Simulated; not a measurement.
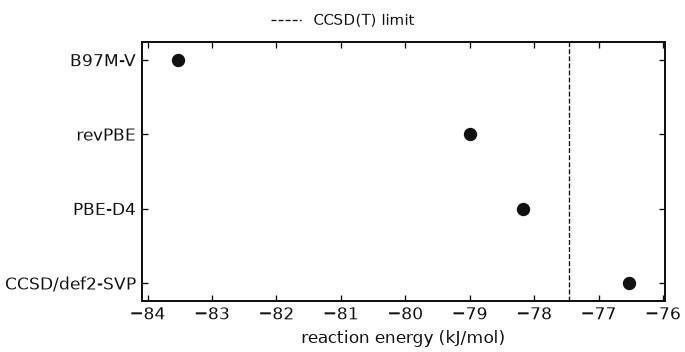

Electronic reaction energy of CH₃Cl₃Si (C[Si](Cl)(Cl)Cl) + HCl (Cl) → SiCl₄ (Cl[Si](Cl)(Cl)Cl) + CH₄ (C) (SMILES in brackets) at several levels (functionals in def2-TZVPP unless a basis is named), isolated molecules at PBE0-D4 triple-zeta geometries, minima by their frequencies, no zero-point or thermal terms. The line is frozen-core CCSD(T) at the basis limit (MP2 extrapolated from triple and quadruple zeta, plus CCSD(T) less MP2 in a smaller set). No dispersion term is added to revPBE. The distance of CCSD/def2-SVP to the limit includes basis error.

What do zero-point energy and temperature add?

Answer. Zero-point change 7.1 kJ/mol; at 298.15 K and 1 bar the CCSD(T) limit plus thermal terms gives an enthalpy of reaction of −70.8 and a free energy of −65.3 kJ/mol (harmonic PBE0-D4 modes, ideal gas).

Give the values.

Answer.
```tsv
level	kJ/mol	less CCSD(T) limit
B97M-V	−83.5	−6.1
revPBE	−79.0	−1.5
PBE-D4	−78.2	−0.7
CCSD/def2-SVP	−76.5	0.9
CCSD(T) limit	−77.5	0.0
```
